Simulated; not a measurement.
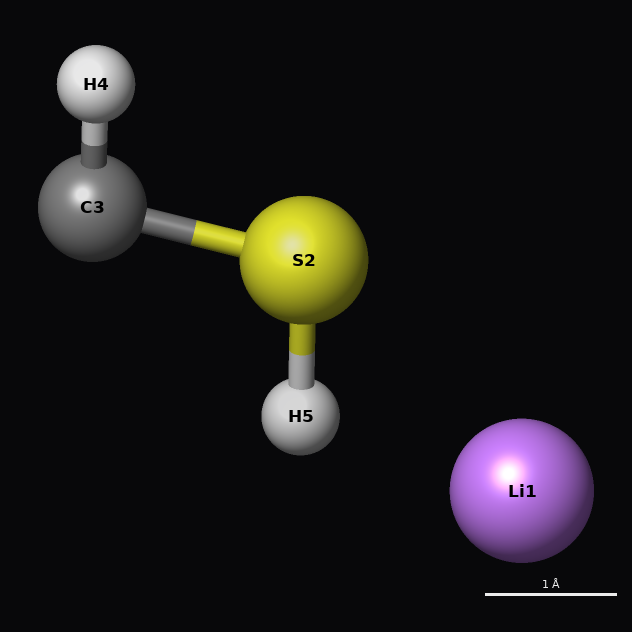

State: charge −1, singlet. The computed structure is the end point of a PBE0-D4/def2-TZVPD optimisation. No frequency run is at hand to confirm it as a minimum.

What is the geometry at C3?

C3 has 2 neighbours (S2 at 1.67, H4 at 1.11 Å); the arrangement is bent.

What is the geometry at S2?

S2 has 2 neighbours (C3 at 1.67, H5 at 1.36 Å); the arrangement is bent.

Run time: the PBE0-D4/def2-TZVPD run behind this (5 atoms in its input) took 16 s of wall time on 2 threads of Arm Neoverse V1. The host was shared, so the time is rough. The program was a development build.
